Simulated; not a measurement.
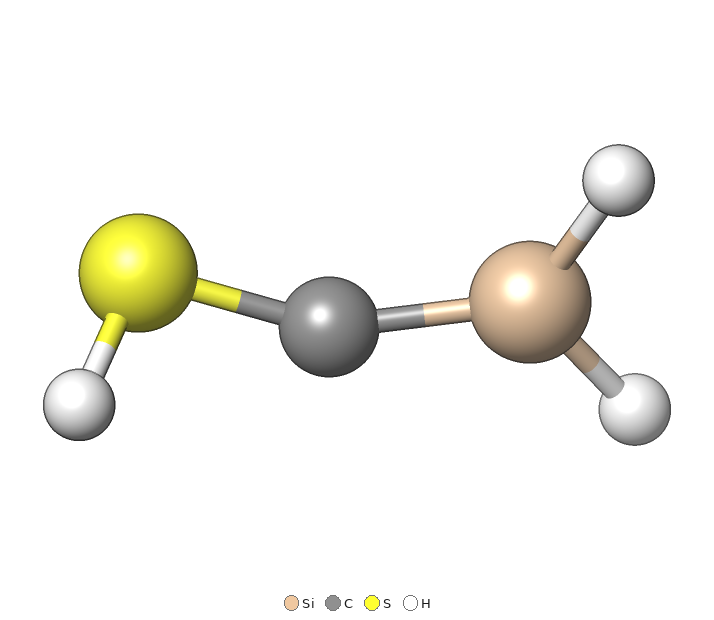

Charge 0, doublet. The computed structure is the end point of a PBE0-D4/def2-TZVP optimisation. No frequency run is at hand to confirm it as a minimum. Properties computed with UHF-CCSD(T), frozen core/def2-TZVPP.

### Give the ⟨S²⟩ of the determinant at this level.

1.125.

### Give the T1 diagnostic at this level.

0.054.

The determinant isn't a pure spin state (⟨S²⟩ up to 1.12).

Timing: the CCSD(T)/def2-TZVPP run behind this (6 atoms in its input) took 62 s of wall time on 2 threads of Arm Neoverse V1. The host was shared, and the program was a development build.
